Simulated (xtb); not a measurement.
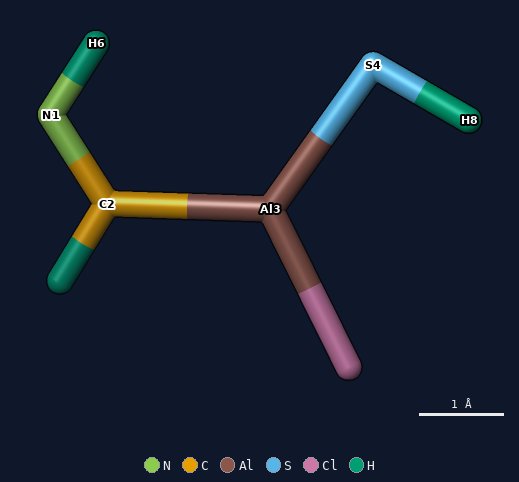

Figure 1. The structure as given in the input (stick view, seen on its broad side; atoms are numbered from 1 in the order of the input). Sticks mark near contacts. Bond lengths as drawn: Al–C 1.98 Å, Al–Cl 2.12 Å, Al–S 2.15 Å, C–H 1.10 Å, C–N 1.27 Å, H–N 1.03 Å and H–S 1.32 Å.

**Run report: CH$_{3}$AlClNS, ts calculation (part 1 of 2)**

CH$_{3}$AlClNS, SMILES N=[CH][Al]([SH])[Cl], computed with GFN1-xTB (xtb 6.7.1 later snapshot).

The geometry was optimised with GFN1-xTB.

**The program's output**
```
* xtb version 6.7.1
   ID    Z sym.   atoms
    1    7 N      1
    2    6 C      2
    3   13 Al     3
    4   16 S      4
    5   17 Cl     5
    6    1 H      6-8

           -------------------------------------------------
          |                Calculation Setup                |
           -------------------------------------------------

          program call               : xtb --input xcontrol --gfn1 --path b.xyz -- geom.xyz
          coordinate file            : geom.xyz
          omp threads                :                     1

########################################################################
[WARNING] Please study the warnings concerning your input carefully
-1- prog_main_parseArguments: The use of '--gfn1' is discouraged, please use '--gfn 1' next time
########################################################################

           -------------------------------------------------
          |                 G F N 1 - x T B                 |
           -------------------------------------------------

      * Hamiltonian:
        H0-scaling (s, p, d)           1.850000    2.250000    2.000000
        zeta-weighting                 0.000000
      * Dispersion:
        s8                             2.400000
        a1                             0.630000
        a2                             5.000000
        s9                             0.000000
      * Repulsion:
        kExp                           1.500000
        rExp                           1.000000
      * Coulomb:
        alpha                          2.000000
        third order                    atomic
        anisotropic                    false
      * Halogen bond correction:
        rad-scale                      1.300000
        damping                        0.440000

          ...................................................
          :                      SETUP                      :
          :.................................................:
          :  # basis functions                  44          :
          :  # atomic orbitals                  41          :
          :  # shells                           19          :
          :  # electrons                        28          :
          :  # halogen bonds                     2          :
          :  max. iterations                   250          :
          :  Hamiltonian                  GFN1-xTB          :
          :  restarted?                      false          :
          :  GBSA solvation                  false          :
          :  PC potential                    false          :
          :  electronic temp.          300.0000000     K    :
          :  accuracy                    1.0000000          :
          :  -> integral cutoff          0.2500000E+02      :
          :  -> integral neglect         0.1000000E-07      :
          :  -> SCF convergence          0.1000000E-05 Eh   :
          :  -> wf. convergence          0.2000000E-04 e    :
          :  Broyden damping             0.4000000          :
          :  net charge                          0          :
          :  unpaired electrons                  0          :
          ...................................................

 iter      E             dE          RMSdq      gap      omega  full diag
   1    -16.3326989 -0.163327E+02  0.599E+00    3.35       0.0  T
   2    -16.3531781 -0.204792E-01  0.379E+00    3.06       1.0  T
   3    -16.3529401  0.237937E-03  0.520E-01    3.15       1.0  T
   4    -16.3538184 -0.878318E-03  0.875E-02    3.08       1.0  T
   5    -16.3538419 -0.234401E-04  0.282E-02    3.09       1.3  T
   6    -16.3538458 -0.395762E-05  0.913E-03    3.09       3.9  T
   7    -16.3538462 -0.365555E-06  0.136E-03    3.09      25.9  T
   8    -16.3538462 -0.590885E-08  0.462E-04    3.09      76.6  T
   9    -16.3538462 -0.122203E-09  0.142E-04    3.09     249.3  T
  10    -16.3538462 -0.435492E-10  0.578E-05    3.09     611.3  T

   *** convergence criteria satisfied after 10 iterations ***

         #    Occupation            Energy/Eh            Energy/eV
      -------------------------------------------------------------
         1        2.0000           -0.9144589             -24.8837
       ...           ...                  ...                  ...
         8        2.0000           -0.5126298             -13.9494
         9        2.0000           -0.4926310             -13.4052
        10        2.0000           -0.4846257             -13.1873
        11        2.0000           -0.4846205             -13.1872
        12        2.0000           -0.4596089             -12.5066
        13        2.0000           -0.4423237             -12.0362
        14        2.0000           -0.4053700             -11.0307 (HOMO)
        15                         -0.2919015              -7.9430 (LUMO)
        16                         -0.2508379              -6.8256
        17                         -0.1586026              -4.3158
        18                         -0.1324076              -3.6030
        19                         -0.1034520              -2.8151
       ...                                ...                  ...
        41                          0.9723945              26.4602
      -------------------------------------------------------------
                  HL-Gap            0.1134685 Eh            3.0876 eV
             Fermi-level           -0.3486357 Eh           -9.4869 eV

 SCC (total)                   0 d,  0 h,  0 min,  0.007 sec
 SCC setup                      ...        0 min,  0.000 sec (  0.841%)
 Dispersion                     ...        0 min,  0.000 sec (  0.355%)
 classical contributions        ...        0 min,  0.000 sec (  0.102%)
 integral evaluation            ...        0 min,  0.002 sec ( 23.503%)
 iterations                     ...        0 min,  0.002 sec ( 37.181%)
 molecular gradient             ...        0 min,  0.002 sec ( 36.683%)
 printout                       ...        0 min,  0.000 sec (  1.204%)

         :::::::::::::::::::::::::::::::::::::::::::::::::::::
         ::                     SUMMARY                     ::
         :::::::::::::::::::::::::::::::::::::::::::::::::::::
         :: total energy             -16.248006419462 Eh    ::
         :: gradient norm              0.000165878899 Eh/a0 ::
         :: HOMO-LUMO gap              3.087634853817 eV    ::
         ::.................................................::
         :: SCC energy               -16.353846206173 Eh    ::
         :: -> electrostatic           0.019740098583 Eh    ::
         :: repulsion energy           0.109161073848 Eh    ::
         :: dispersion energy         -0.003321287136 Eh    ::
         :: halogen bond corr.         0.000000000000 Eh    ::
         :: add. restraining           0.000000000000 Eh    ::
         :: total charge              -0.000000000000 e     ::
         :::::::::::::::::::::::::::::::::::::::::::::::::::::

           -------------------------------------------------
          |                Property Printout                |
           -------------------------------------------------

    * Orbital Energies and Occupations

         #    Occupation            Energy/Eh            Energy/eV
      -------------------------------------------------------------
         1        2.0000           -0.9144589             -24.8837
         2        2.0000           -0.8730558             -23.7571
         3        2.0000           -0.7639882             -20.7892
         4        2.0000           -0.6186433             -16.8341
         5        2.0000           -0.5580348             -15.1849
         6        2.0000           -0.5400754             -14.6962
         7        2.0000           -0.5313101             -14.4577
         8        2.0000           -0.5126298             -13.9494
         9        2.0000           -0.4926310             -13.4052
        10        2.0000           -0.4846257             -13.1873
        11        2.0000           -0.4846205             -13.1872
        12        2.0000           -0.4596089             -12.5066
        13        2.0000           -0.4423237             -12.0362
        14        2.0000           -0.4053700             -11.0307 (HOMO)
        15                         -0.2919015              -7.9430 (LUMO)
        16                         -0.2508379              -6.8256
        17                         -0.1586026              -4.3158
        18                         -0.1324076              -3.6030
        19                         -0.1034520              -2.8151
        20                         -0.0901378              -2.4528
        21                         -0.0802190              -2.1829
        22                         -0.0443708              -1.2074
        23                         -0.0441435              -1.2012
        24                         -0.0423526              -1.1525
        25                         -0.0419179              -1.1406
       ...                                ...                  ...
        41                          0.9723945              26.4602
      -------------------------------------------------------------
                  HL-Gap            0.1134685 Eh            3.0876 eV
             Fermi-level           -0.3486357 Eh           -9.4869 eV

  Mulliken/CM5 charges         n(s)   n(p)   n(d)
     1     -0.34840 -0.63409   1.542  3.806  0.000
     2      0.08834  0.15450   1.099  2.813  0.000
     3      0.29167  0.19284   1.209  0.945  0.554
     4     -0.21242 -0.25862   1.859  4.362 -0.009
     5     -0.23073 -0.19283   1.867  5.369 -0.006
     6      0.20643  0.39207   0.794  0.000  0.000
     7      0.03932  0.10681   0.961  0.000  0.000
     8      0.16579  0.23932   0.834  0.000  0.000

Wiberg/Mayer (AO) data.
largest (>0.10) Wiberg bond orders for each atom

 ---------------------------------------------------------------------------
     #   Z sym  total        # sym  WBO       # sym  WBO       # sym  WBO
 ---------------------------------------------------------------------------
     1   7      3.090 --     2      1.941     6      0.936     3      0.158
     2   6      3.887 --     1      1.941     7      0.936     3      0.822
                             4      0.116
     3  13      3.497 --     4      1.242     5      1.169     2      0.822
                             1      0.158
     4  16      2.365 --     3      1.242     8      0.914     2      0.116
     5  17      1.317 --     3      1.169
     6   1      0.977 --     1      0.936
     7   1      1.018 --     2      0.936
     8   1      0.977 --     4      0.914
 ---------------------------------------------------------------------------

Topologies differ in total number of bonds
Writing topology from bond orders to xtbtopo.mol

 dipole moment from electron density (au)
     X       Y       Z
  -0.4481  -0.1419   0.2427  total (Debye):    1.345

           -------------------------------------------------
          | TOTAL ENERGY              -16.248006419462 Eh   |
          | GRADIENT NORM               0.000165878899 Eh/α |
          | HOMO-LUMO GAP               3.087634853817 eV   |
           -------------------------------------------------
           -------------------------------------------------
          |                     P A T H                     |
          |            RMSD-Push/Pull Path Finder           |
           -------------------------------------------------
 reading reference structures from b.xyz ...
reactant product RMSD :    1.393
initial k push/pull (in code xNat) :    0.001   -0.015
initial Gaussian width (1/Bohr)    :    0.700
# refinement runs                  :   1
# of 'an'-optimization steps       :  10
# optlevel                         :   0

degenerate system :T 0.174232 0.172603
      -----------------------------------------------------------
     |                   =====================                   |
     |                        A N C O P T                        |
     |                   =====================                   |
     |               Approximate Normal Coordinate               |
     |                Rational Function Optimizer                |
      -----------------------------------------------------------
 24 # points, run   1 for k push/pull/alpha :   0.001  -0.015   0.700      prod-ed RMSD:   0.011
      -----------------------------------------------------------
     |                   =====================                   |
     |                        A N C O P T                        |
     |                   =====================                   |
     |               Approximate Normal Coordinate               |
     |                Rational Function Optimizer                |
      -----------------------------------------------------------
 27 # points, run   2 for k push/pull/alpha :   0.001  -0.013   0.700      prod-ed RMSD:   0.010
```

Run time: the xtb run behind this (8 atoms in its input) took 1.7 s of wall time on one thread of Arm Neoverse V2. The command was `xtb --input xcontrol --gfn1 --path b.xyz -- geom.xyz > run.log 2> xtb.err`. The host was shared, so the time is rough.
